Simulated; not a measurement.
# YWF3: what a guessed cell relaxes into, part 2 of 3

The task: take a trial cell of YWF3 to zero force and stress.

DFT PBE, scalar-relativistic, plane waves, PAW. Earlier steps stand in the parts before.

## (3) Coarse relaxation

The input, input.yaml:

```yaml
crystal:
  lattice:
    - [4.06360217, 0.0, 0.0]
    - [0.0, 4.06360217, 0.0]
    - [0.0, 0.0, 4.06360217]
  atoms:
    - { symbol: "Y", position: [0.0, 0.0, 0.0] }
    - { symbol: W, position: [0.5, 0.5, 0.5] }
    - { symbol: F, position: [0.5, 0.5, 0.0] }
    - { symbol: F, position: [0.0, 0.5, 0.5] }
    - { symbol: F, position: [0.5, 0.0, 0.5] }
basis:
  ecutwfc: 420
kpoints:
  mp_grid: { grid: [4, 4, 4] }
hamiltonian:
  xc: pbe
scf:
  occupations: { method: gaussian, width: 0.1 }
  lower_state_search: "off"
output:
  forces: true
  stress: true
  eigenvalues: true
relax:
  adjacent_minimum: "off"
  f_tol: 0.04
  max_steps: 70
  cell: { stress_tol: 0.4 }
```

Run with:

```sh
> dft run input.yaml --threads 1 --pin off --max-ram 2048MiB --backend cpu --events-out ev --progress --plain --runs-dir out
```

Standard output:

```text
Warning: RAYON_NUM_THREADS=1 ignored (pool sized by the plan → 1); use --threads N
Engine: dft, aarch64-unknown-linux-gnu
Pseudopotentials: kind: paw
Pseudopotential: Y, paw, valence charge 11, recommended cutoff 420 eV (normal), Y.paw
Pseudopotential: W, paw, valence charge 14, recommended cutoff 420 eV (normal), W.paw
Pseudopotential: F, paw, valence charge 7, recommended cutoff 420 eV (normal), F.paw
Functional definition: PBE
  parameter kappa = 0.804
  parameter beta = 0.06672455060314922
  exchange = pbe_x(kappa = kappa, mu = beta*pi^2/3)
  correlation = pbe_c(beta = beta)
Crystal: 5 atoms, lattice volume = 67.102 Å³
Basis set: ecut = 420 eV, 1357 PW (Γ), exchange–correlation on 60×60×60 points (8 copies of the dense FFT grid, shifted against one another)
Bands: 28, of which v1, the nominal top of the filled ones, is band 23 counted from 1 (22 counted from 0)
Symmetry: 48 space group operations
Space group: Pm-3m (ITA 221), of the structure as read, at distance tolerance 4.1e-5 Å
k-points: 10 of 64
Non-local potential: Y, projectors of the file, l = 0: 3, l = 1: 2, l = 2: 2, l = 3: 1
Non-local potential: W, projectors of the file, l = 0: 3, l = 1: 2, l = 2: 2, l = 3: 1
Non-local potential: F, projectors of the file, l = 0: 2, l = 1: 2, l = 2: 1
PAW form: soft (Blöchl's): semilocal exchange-correlation on the pseudo side does not see the compensation charge
PAW one-centre angular grid: Y, 590 points (default); XC on 64 Gauss nodes
PAW one-centre angular grid: W, 590 points (default); XC on 64 Gauss nodes
PAW one-centre angular grid: F, 110 points (default); XC on 64 Gauss nodes
Initial density: superposition of atomic densities (neutral atoms: chi_scale 0, normalization atom), corrected by the library's trained network
Initial wavefunctions: pseudopotential atomic-orbital guess
Functional: x = pbe(κ = 0.804, μ = 0.2195149727645171), c = pbe(β = 0.06672455060314922)
SCF iter   1: F=—  HF=-16653.866447 eV  |F-HF|=—  |Δ(HF+E_count)|=         —  Δρ=4.33e-3  dr2=1.40e-2  ethr=1.77e-3  ⟨swp⟩=5.2  Hψ=1146  notcnv=0
preconditioner: auto → Kerker (q_TF=auto, 2.562 Å⁻¹)  [metal: Δε(μ)=0.045 eV  Ē_g=11.851 eV  σ=0.100 eV  W_gap=0.25  n_scr=18 (ndim 8)  ℏωp=24.8 eV  f_vac=0.000  D(μ)=6.90/eV (n_scr^D=80)]
SCF iter   2: F=—  HF=-16653.866254 eV  |F-HF|=—  |Δ(HF+E_count)|=   1.93e-4  Δρ=2.25e-3  dr2=4.63e-3  ethr=3.05e-5  ⟨swp⟩=1.3  Hψ=364  notcnv=0
SCF iter   3: F=—  HF=-16653.866692 eV  |F-HF|=—  |Δ(HF+E_count)|=   4.38e-4  Δρ=5.76e-4  dr2=2.20e-4  ethr=1.01e-5  ⟨swp⟩=1.7  Hψ=295  notcnv=0  defer=1
SCF iter   4: F=—  HF=-16653.866720 eV  |F-HF|=—  |Δ(HF+E_count)|=   2.79e-5  Δρ=2.10e-4  dr2=2.42e-5  ethr=4.78e-7  ⟨swp⟩=2.1  Hψ=401  notcnv=0  defer=1
SCF iter   5: F=—  HF=-16653.865523 eV  |F-HF|=—  |Δ(HF+E_count)|=   1.20e-3  Δρ=5.13e-5  dr2=1.64e-6  ethr=5.27e-8  ⟨swp⟩=2.1  Hψ=504  notcnv=0  defer=1
SCF iter   6: F=—  HF=-16653.865524 eV  |F-HF|=—  |Δ(HF+E_count)|=   5.87e-7  Δρ=1.30e-5  dr2=1.82e-7  ethr=3.57e-9  ⟨swp⟩=2.3  Hψ=447  notcnv=0  defer=1
SCF iter   7: F=-16653.865524 eV  HF=-16653.865524 eV  |F-HF|=1.51e-9  |Δ(HF+E_count)|=   1.70e-8  Δρ=2.87e-6  dr2=4.88e-9  ethr=2.17e-10  ⟨swp⟩=5.5  Hψ=989  notcnv=0
SCF 1 converged in 7 iterations: F = -16653.865524 eV  dr2 = 4.88e-9
relax step   1: F+E_penalty+E_count = -16653.86552381 eV  Δ(F+E_penalty+E_count) = +0.000e0 eV  max|allowed force component| = 2.393e-29 eV/Å  Δτ_max = 0.0000 Å  P = +21.719 GPa  Ω = 67.102 Å³  (7 SCF iters, dr2 threshold 1.00e-7 eV, accepted)
Crystal: 5 atoms, lattice volume = 77.462 Å³
Basis set: ecut = 420 eV, 1503 PW (Γ), exchange–correlation on 60×60×60 points (8 copies of the dense FFT grid, shifted against one another)
Initial density: handed on by an earlier stage of this run
Initial wavefunctions: those handed on with the density
iter 1 solved again at ethr=1.88e-3 eV; its pass at ethr=3.10e-3 eV (dr2=8.66e-1 eV) is discarded
SCF iter   1: F=—  HF=-16654.631760 eV  |F-HF|=—  |Δ(HF+E_count)|=         —  Δρ=2.12e-2  dr2=8.69e-1  ethr=1.88e-3  ⟨swp⟩=1.0  Hψ=1584  notcnv=0
preconditioner: auto → Kerker (q_TF=auto, 2.501 Å⁻¹)  [metal: Δε(μ)=0.075 eV  Ē_g=7.976 eV  σ=0.100 eV  W_gap=0.39  n_scr=18 (ndim 8)  ℏωp=20.7 eV  f_vac=0.000  D(μ)=7.15/eV (n_scr^D=80)]
SCF iter   2: F=—  HF=-16654.530814 eV  |F-HF|=—  |Δ(HF+E_count)|=   1.01e-1  Δρ=1.16e-2  dr2=3.12e-1  ethr=1.88e-3  ⟨swp⟩=1.8  Hψ=303  notcnv=0
SCF iter   3: F=—  HF=-16654.473524 eV  |F-HF|=—  |Δ(HF+E_count)|=   5.73e-2  Δρ=4.50e-3  dr2=1.78e-2  ethr=6.77e-4  ⟨swp⟩=1.9  Hψ=379  notcnv=0  defer=2
SCF iter   4: F=—  HF=-16654.470592 eV  |F-HF|=—  |Δ(HF+E_count)|=   2.93e-3  Δρ=1.41e-3  dr2=1.13e-3  ethr=3.87e-5  ⟨swp⟩=2.2  Hψ=429  notcnv=0  defer=2
SCF iter   5: F=—  HF=-16654.470793 eV  |F-HF|=—  |Δ(HF+E_count)|=   2.02e-4  Δρ=2.78e-4  dr2=7.46e-5  ethr=2.45e-6  ⟨swp⟩=2.5  Hψ=480  notcnv=0  defer=2
SCF iter   6: F=—  HF=-16654.470172 eV  |F-HF|=—  |Δ(HF+E_count)|=   6.21e-4  Δρ=8.19e-5  dr2=1.05e-5  ethr=1.62e-7  ⟨swp⟩=2.2  Hψ=472  notcnv=0  defer=2
SCF iter   7: F=-16654.470175 eV  HF=-16654.470175 eV  |F-HF|=2.72e-7  |Δ(HF+E_count)|=   2.67e-6  Δρ=2.34e-5  dr2=4.46e-7  ethr=1.09e-9  ⟨swp⟩=4.7  Hψ=1216  notcnv=0
SCF 2 converged in 7 iterations: F = -16654.470175 eV  dr2 = 4.46e-7
relax step   2: F+E_penalty+E_count = -16654.47017536 eV  Δ(F+E_penalty+E_count) = -6.047e-1 eV  max|allowed force component| = 2.614e-29 eV/Å  Δτ_max = 0.0000 Å  P = +0.072 GPa  Ω = 77.462 Å³  energy of the carried Pulay correction = -3.215e-2 eV  (7 SCF iters, dr2 threshold 5.00e-7 eV, accepted)
Initial wavefunctions: pseudopotential atomic-orbital guess (no wavefunctions were taken with the density)
iter 1 solved again at ethr=1.95e-6 eV; its pass at ethr=3.10e-3 eV (dr2=8.98e-4 eV) is discarded
SCF iter   1: F=—  HF=-16654.554288 eV  |F-HF|=—  |Δ(HF+E_count)|=         —  Δρ=2.40e-3  dr2=7.59e-4  ethr=1.95e-6  ⟨swp⟩=2.5  Hψ=1707  notcnv=0
preconditioner: auto → Resta (q_TF=auto, 2.501 Å⁻¹)  ε∞=8.6  [insulator: Δε(μ)=0.126 eV  Ē_g=7.491 eV  σ=0.100 eV  W_gap=0.52  n_scr=18 (ndim 8)  ℏωp=20.7 eV  f_vac=0.000  D(μ)=6.83/eV (n_scr^D=80)  ε∞_Penn≈8.6]
SCF iter   2: F=—  HF=-16654.554807 eV  |F-HF|=—  |Δ(HF+E_count)|=   5.19e-4  Δρ=9.81e-4  dr2=1.12e-4  ethr=1.65e-6  ⟨swp⟩=2.0  Hψ=438  notcnv=0
SCF iter   3: F=—  HF=-16654.555047 eV  |F-HF|=—  |Δ(HF+E_count)|=   2.40e-4  Δρ=3.13e-4  dr2=1.50e-5  ethr=2.44e-7  ⟨swp⟩=2.0  Hψ=463  notcnv=0
SCF iter   4: F=—  HF=-16654.554445 eV  |F-HF|=—  |Δ(HF+E_count)|=   6.01e-4  Δρ=3.62e-5  dr2=1.25e-6  ethr=3.27e-8  ⟨swp⟩=2.0  Hψ=515  notcnv=0
SCF iter   5: F=—  HF=-16654.554452 eV  |F-HF|=—  |Δ(HF+E_count)|=   6.89e-6  Δρ=1.29e-5  dr2=6.64e-8  ethr=2.72e-9  ⟨swp⟩=2.3  Hψ=409  notcnv=0
SCF iter   6: F=—  HF=-16654.554452 eV  |F-HF|=—  |Δ(HF+E_count)|=   2.57e-8  Δρ=3.64e-6  dr2=4.80e-9  ethr=1.44e-10  ⟨swp⟩=2.5  Hψ=441  notcnv=0
SCF iter   7: F=-16654.554452 eV  HF=-16654.554452 eV  |F-HF|=9.82e-11  |Δ(HF+E_count)|=   4.14e-9  Δρ=6.08e-7  dr2=1.90e-10  ethr=6.96e-12  ⟨swp⟩=4.0  Hψ=843  notcnv=0
SCF 3 converged in 7 iterations: F = -16654.554452 eV  dr2 = 1.90e-10
relax step   3: F+E_penalty+E_count = -16654.55445224 eV  Δ(F+E_penalty+E_count) = -8.428e-2 eV  max|allowed force component| = 1.310e-29 eV/Å  Δτ_max = 0.0000 Å  P = +1.899 GPa  Ω = 77.462 Å³  stress off target by 1.90e0 GPa  SCF on the basis re-selected at this cell (its energy is not comparable with the rows above)  (7 SCF iters)
basis re-selected at this cell: Δ(F+E_penalty+E_count) = -8.428e-2 eV, ΔP = +1.828 GPa vs the last step (what re-selecting the basis moved, of the pressure what is left beyond the Pulay correction that the steps carried, after the strain that the cell walked since its last selection, with what the two solves' SCF thresholds leave and, on support functions, any second-order correction that the steps lacked; it is no measure of the basis error at this ecutwfc). This SCF's stress stands 1.90e0 GPa from its target on what of the cell is left free (relax.cell.stress_tol is 4.00e-1 GPa) and its largest allowed force component is 1.31e-29 eV/Å (relax.f_tol is 4.00e-2 eV/Å): not within both, so this SCF does not close the relaxation
Crystal: 5 atoms, lattice volume = 78.516 Å³
Basis set: ecut = 420 eV, 1551 PW (Γ), exchange–correlation on 60×60×60 points (8 copies of the dense FFT grid, shifted against one another)
iter 1 solved again at ethr=1.99e-5 eV; its pass at ethr=3.10e-3 eV (dr2=9.15e-3 eV) is discarded
SCF iter   1: F=—  HF=-16654.561251 eV  |F-HF|=—  |Δ(HF+E_count)|=         —  Δρ=2.19e-3  dr2=9.39e-3  ethr=1.99e-5  ⟨swp⟩=1.0  Hψ=1402  notcnv=0
preconditioner: auto → Resta (q_TF=auto, 2.496 Å⁻¹)  ε∞=8.6  [insulator: Δε(μ)=0.138 eV  Ē_g=7.442 eV  σ=0.100 eV  W_gap=0.55  n_scr=18 (ndim 8)  ℏωp=20.5 eV  f_vac=0.000  D(μ)=7.10/eV (n_scr^D=80)  ε∞_Penn≈8.6]
SCF iter   2: F=—  HF=-16654.560145 eV  |F-HF|=—  |Δ(HF+E_count)|=   1.11e-3  Δρ=1.03e-3  dr2=2.60e-3  ethr=1.99e-5  ⟨swp⟩=1.2  Hψ=282  notcnv=0
SCF iter   3: F=—  HF=-16654.559742 eV  |F-HF|=—  |Δ(HF+E_count)|=   4.04e-4  Δρ=3.43e-4  dr2=1.09e-4  ethr=5.64e-6  ⟨swp⟩=1.8  Hψ=300  notcnv=0
SCF iter   4: F=—  HF=-16654.559194 eV  |F-HF|=—  |Δ(HF+E_count)|=   5.48e-4  Δρ=1.27e-4  dr2=7.28e-6  ethr=2.36e-7  ⟨swp⟩=2.3  Hψ=451  notcnv=0
iter 5 did not close the SCF: its close was put off for the readings that it lacked (scf_convergence_deferred on its scf_iter line)
SCF iter   5: F=-16654.559196 eV  HF=-16654.559196 eV  |F-HF|=7.95e-8  |Δ(HF+E_count)|=   1.76e-6  Δρ=1.82e-5  dr2=2.47e-7  ethr=1.58e-8  ⟨swp⟩=2.7  Hψ=500  notcnv=0
SCF iter   6: F=-16654.559196 eV  HF=-16654.559196 eV  |F-HF|=9.37e-9  |Δ(HF+E_count)|=   1.26e-7  Δρ=4.49e-6  dr2=1.90e-8  ethr=5.36e-10  ⟨swp⟩=2.1  Hψ=991  notcnv=0
SCF 4 converged in 6 iterations: F = -16654.559196 eV  dr2 = 1.90e-8
relax step   4: F+E_penalty+E_count = -16654.55919573 eV  Δ(F+E_penalty+E_count) = -4.743e-3 eV  max|allowed force component| = 5.143e-29 eV/Å  Δτ_max = 0.0000 Å  P = +0.563 GPa  Ω = 78.516 Å³  energy of the carried Pulay correction = -3.298e-3 eV  (6 SCF iters, dr2 threshold 5.00e-7 eV, accepted)
Crystal: 5 atoms, lattice volume = 78.969 Å³
iter 1 solved again at ethr=3.56e-6 eV; its pass at ethr=3.10e-3 eV (dr2=1.64e-3 eV) is discarded
SCF iter   1: F=—  HF=-16654.559248 eV  |F-HF|=—  |Δ(HF+E_count)|=         —  Δρ=9.51e-4  dr2=1.78e-3  ethr=3.56e-6  ⟨swp⟩=2.5  Hψ=1382  notcnv=0
preconditioner: auto → Resta (q_TF=auto, 2.493 Å⁻¹)  ε∞=8.7  [insulator: Δε(μ)=0.126 eV  Ē_g=7.379 eV  σ=0.100 eV  W_gap=0.52  n_scr=18 (ndim 8)  ℏωp=20.5 eV  f_vac=0.000  D(μ)=7.33/eV (n_scr^D=80)  ε∞_Penn≈8.7]
SCF iter   2: F=—  HF=-16654.559044 eV  |F-HF|=—  |Δ(HF+E_count)|=   2.05e-4  Δρ=4.44e-4  dr2=4.74e-4  ethr=3.56e-6  ⟨swp⟩=1.3  Hψ=283  notcnv=0
SCF iter   3: F=—  HF=-16654.558485 eV  |F-HF|=—  |Δ(HF+E_count)|=   5.59e-4  Δρ=1.85e-4  dr2=3.06e-5  ethr=1.03e-6  ⟨swp⟩=1.8  Hψ=299  notcnv=0
SCF iter   4: F=—  HF=-16654.558479 eV  |F-HF|=—  |Δ(HF+E_count)|=   5.81e-6  Δρ=5.94e-5  dr2=1.78e-6  ethr=6.65e-8  ⟨swp⟩=2.0  Hψ=401  notcnv=0
iter 5 did not close the SCF: its close was put off for the readings that it lacked (scf_convergence_deferred on its scf_iter line)
SCF iter   5: F=-16654.558479 eV  HF=-16654.558479 eV  |F-HF|=2.44e-8  |Δ(HF+E_count)|=   3.05e-7  Δρ=9.05e-6  dr2=5.01e-8  ethr=3.88e-9  ⟨swp⟩=2.5  Hψ=444  notcnv=0
SCF iter   6: F=-16654.558479 eV  HF=-16654.558479 eV  |F-HF|=8.69e-10  |Δ(HF+E_count)|=   2.98e-8  Δρ=1.94e-6  dr2=3.19e-9  ethr=1.09e-10  ⟨swp⟩=1.8  Hψ=855  notcnv=0
SCF 5 converged in 6 iterations: F = -16654.558479 eV  dr2 = 3.19e-9
relax step   5: F+E_penalty+E_count = -16654.55847903 eV  Δ(F+E_penalty+E_count) = +7.167e-4 eV  max|allowed force component| = 2.814e-29 eV/Å  Δτ_max = 0.0000 Å  P = +0.021 GPa  Ω = 78.969 Å³  energy of the carried Pulay correction = -4.837e-3 eV  (6 SCF iters, dr2 threshold 5.00e-7 eV, accepted)
iter 1 solved again at ethr=1.11e-7 eV; its pass at ethr=3.10e-3 eV (dr2=5.11e-5 eV) is discarded
SCF iter   1: F=—  HF=-16654.563794 eV  |F-HF|=—  |Δ(HF+E_count)|=         —  Δρ=2.19e-4  dr2=5.60e-6  ethr=1.11e-7  ⟨swp⟩=3.0  Hψ=1779  notcnv=0
preconditioner: auto → Resta (q_TF=auto, 2.493 Å⁻¹)  ε∞=8.7  [insulator: Δε(μ)=0.119 eV  Ē_g=7.360 eV  σ=0.100 eV  W_gap=0.51  n_scr=18 (ndim 8)  ℏωp=20.5 eV  f_vac=0.000  D(μ)=7.37/eV (n_scr^D=80)  ε∞_Penn≈8.7]
SCF iter   2: F=—  HF=-16654.563348 eV  |F-HF|=—  |Δ(HF+E_count)|=   4.47e-4  Δρ=9.71e-5  dr2=1.07e-6  ethr=1.22e-8  ⟨swp⟩=2.0  Hψ=515  notcnv=0
SCF iter   3: F=—  HF=-16654.563372 eV  |F-HF|=—  |Δ(HF+E_count)|=   2.45e-5  Δρ=4.11e-5  dr2=2.39e-7  ethr=2.32e-9  ⟨swp⟩=1.0  Hψ=280  notcnv=0
SCF iter   4: F=—  HF=-16654.563375 eV  |F-HF|=—  |Δ(HF+E_count)|=   2.94e-6  Δρ=7.19e-6  dr2=1.24e-8  ethr=5.20e-10  ⟨swp⟩=2.1  Hψ=385  notcnv=0
iter 5 did not close the SCF: its close was put off for the readings that it lacked (scf_convergence_deferred on its scf_iter line)
SCF iter   5: F=-16654.563375 eV  HF=-16654.563375 eV  |F-HF|=4.51e-10  |Δ(HF+E_count)|=   7.58e-8  Δρ=7.02e-7  dr2=3.09e-10  ethr=2.70e-11  ⟨swp⟩=2.0  Hψ=371  notcnv=0
SCF iter   6: F=-16654.563375 eV  HF=-16654.563375 eV  |F-HF|=3.64e-12  |Δ(HF+E_count)|=  6.15e-10  Δρ=7.47e-8  dr2=3.78e-12  ethr=1.00e-12  ⟨swp⟩=2.5  Hψ=796  notcnv=0
SCF 6 converged in 6 iterations: F = -16654.563375 eV  dr2 = 3.78e-12
relax step   6: F+E_penalty+E_count = -16654.56337510 eV  Δ(F+E_penalty+E_count) = -4.896e-3 eV  max|allowed force component| = 1.877e-29 eV/Å  Δτ_max = 0.0000 Å  P = +0.058 GPa  Ω = 78.969 Å³  stress off target by 5.85e-2 GPa  SCF on the basis re-selected at this cell (its energy is not comparable with the rows above)  (6 SCF iters)
basis re-selected at this cell: Δ(F+E_penalty+E_count) = -4.896e-3 eV, ΔP = +0.037 GPa vs the last step (what re-selecting the basis moved, of the pressure what is left beyond the Pulay correction that the steps carried, after the strain that the cell walked since its last selection, with what the two solves' SCF thresholds leave and, on support functions, any second-order correction that the steps lacked; it is no measure of the basis error at this ecutwfc). This SCF's stress stands 5.85e-2 GPa from its target on what of the cell is left free (relax.cell.stress_tol is 4.00e-1 GPa) and its largest allowed force component is 1.88e-29 eV/Å (relax.f_tol is 4.00e-2 eV/Å): within both
SCF converged after 6 iterations
Free energy (F): -16654.563375 eV
Harris-Foulkes:  -16654.563375 eV  (|F-HF|=3.64e-12)
Internal energy: -16654.526533 eV  (E = F + TS)
E sigma→0 (E₀):  -16654.544954 eV
Entropy (-TS):   -0.036842 eV (-7.368 meV/atom)
Fermi energy:    11.846079 eV
--- Per-component energies (eV) ---
  E_band       = -390.678404
  E_kinetic    = 1374.624192
  E_local      = -3437.926736  (includes V_loc(G=0)·N_el)
  E_nonlocal   = 274.265505
  E_hartree    = 1257.319086
  E_xc         = -675.414307
  E_vxc        = -739.188202  (∫ρ·V_xc dr)
  E_paw        = -11989.868042  (= ΣΔE_a)
  E_vpaw       = -377.097386  (= ΣTr[D̂ρ^β])
  E_aug_tail   = 0.006031  (compensation charges beyond the density's cutoff)
  E_ewald      = -3457.532262
  E_smearing   = -0.036842  (= −TS)
  E_closure    = -0.000000  (closes the sum)
  Σ components = -16654.563375   (vs F -16654.563375, Δ=0.00e0)
--- Forces (eV/Å), atoms counted from 1 ---
  atom   1  Y      0.00000000    -0.00000000     0.00000000
  atom   2  W     -0.00000000     0.00000000     0.00000000
  atom   3  F     -0.00000000     0.00000000     0.00000000
  atom   4  F      0.00000000    -0.00000000     0.00000000
  atom   5  F     -0.00000000    -0.00000000     0.00000000
  max |Σ_I F_I| component: 2.18e-29 eV/Å
--- Stress (GPa, compression-positive) ---
        0.058482       0.000000       0.000000
        0.000000       0.058482       0.000000
        0.000000       0.000000       0.058482
  P = ⅓ Tr σ = 0.0585 GPa (0.585 kbar)
--- Band table (eV; the first three rows and the last of 10) ---
  k-point 0: bands = ["-62.8629", "-32.8516", "-27.1972", "-27.1972", "-27.1972", "-15.0232", "-14.7370", "-14.7370", "-12.7828", "-12.7828", "-12.7828", "3.0781", "3.0781", "3.0781", "4.1951", "4.1951", "4.1951", "4.2471", "4.2471", "4.2471", "9.3512", "10.5073", "10.5073", "10.5073", "11.3183", "11.3183", "13.2550", "13.2550"]
  k-point 1: bands = ["-62.8628", "-32.8506", "-27.2217", "-27.1967", "-27.1967", "-14.9857", "-14.7348", "-14.6475", "-12.7804", "-12.7804", "-12.7630", "2.4616", "3.1177", "3.1177", "3.7451", "3.9626", "3.9626", "4.0747", "4.1974", "4.1974", "10.2699", "10.6816", "11.0841", "11.0841", "11.7062", "11.7927", "13.1924", "13.4814"]
  k-point 2: bands = ["-62.8628", "-32.8497", "-27.2460", "-27.1963", "-27.1963", "-14.9827", "-14.7326", "-14.5182", "-12.7780", "-12.7780", "-12.7438", "1.7975", "3.1899", "3.1899", "3.4711", "3.7018", "3.7018", "3.9604", "4.1623", "4.1623", "10.8983", "11.5769", "11.7888", "11.7888", "12.0656", "12.1602", "13.0699", "13.1229"]
  k-point 9: bands = ["-62.8625", "-32.8459", "-27.2443", "-27.2443", "-27.2443", "-14.5124", "-14.5124", "-14.5124", "-12.8220", "-12.8220", "-12.8220", "1.3443", "2.0599", "2.0599", "2.7701", "2.7701", "2.7701", "4.6827", "4.6827", "4.6827", "11.9820", "11.9820", "11.9820", "12.6036", "12.6036", "12.6036", "13.9394", "13.9394"]
--- Relaxed structure (4 steps of the walk, 4 accepted, 2 SCFs on fresh bases) ---
  F+E_penalty+E_count = -16654.56337510 eV   max|allowed force component| = 1.877e-29 eV/Å   (the final SCF, on the basis selected at the relaxed cell)
  cell:  # Å, volume = 78.9689 Å³
    - [4.290277139171621, 5.055566104016494e-34, -1.0271626370065257e-33]
    - [-8.024708101613497e-36, 4.290277139171621, 2.5679065925163143e-34]
    - [-1.0271626370065257e-33, 2.5679065925163143e-34, 4.290277139171621]
  atoms:
    - { symbol: Y, position: [3.317625359620012e-35, -3.7027068749568253e-37, -9.281451899031648e-36] }
    - { symbol: W, position: [0.5, 0.5, 0.5] }
    - { symbol: F, position: [0.5, 0.5, 2.56721009975256e-36] }
    - { symbol: F, position: [5.9243309997011376e-37, 0.5, 0.5] }
    - { symbol: F, position: [0.5, 6.17117812577209e-37, 0.5] }
```

It took 8.7 s on 1 thread of Arm Neoverse V2, shared host; peak memory 0.33 GiB.

Step by step:

| step | energy from step 1 (eV/cell) | largest force component (eV/Å) | pressure (GPa) | volume (Å³) |
| --- | --- | --- | --- | --- |
| 1 | 0.0000 | 0.0000 | 21.72 | 67.10 |
| 2 | -0.6047 | 0.0000 | 0.07 | 77.46 |
| 3 | -0.6889 | 0.0000 | 1.90 | 77.46 |
| 4 | -0.6937 | 0.0000 | 0.56 | 78.52 |
| 5 | -0.6930 | 0.0000 | 0.02 | 78.97 |
| 6 | -0.6979 | 0.0000 | 0.06 | 78.97 |

Step 1 is the start. Steps 3, 6 each repeat the geometry before them on a plane-wave basis chosen anew, so the energy can jump there without any move.

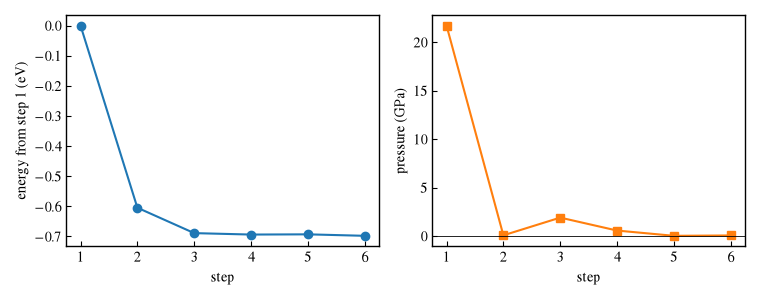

Energy and pressure along the relaxation.

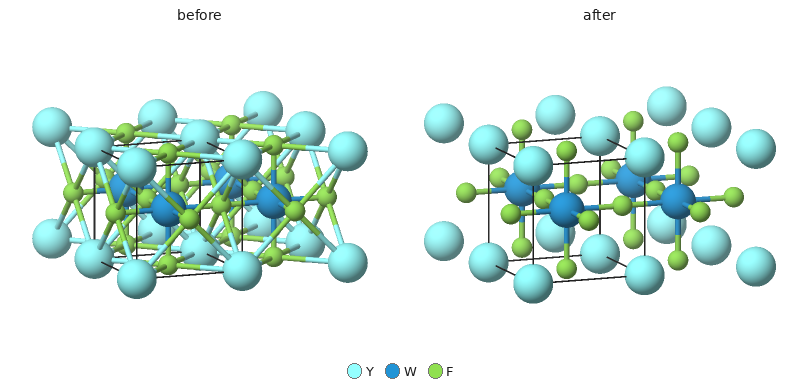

The structure before (left) and after (right) the relaxation, drawn at the same scale.

|  | before | after | change |
| --- | --- | --- | --- |
| a (Å) | 4.064 | 4.290 | +5.6 % |
| b (Å) | 4.064 | 4.290 | +5.6 % |
| c (Å) | 4.064 | 4.290 | +5.6 % |
| volume (Å³/atom) | 13.42 | 15.79 | +17.7 % |
| shortest distance (Å) | 2.032 | 2.145 | +5.6 % |
| space group (0.01 Å) | Pm-3m | Pm-3m | same |

The run keeps the 48 symmetry operations of the start, so it could not have lowered the symmetry.

(Continued in part 3 of 3.)
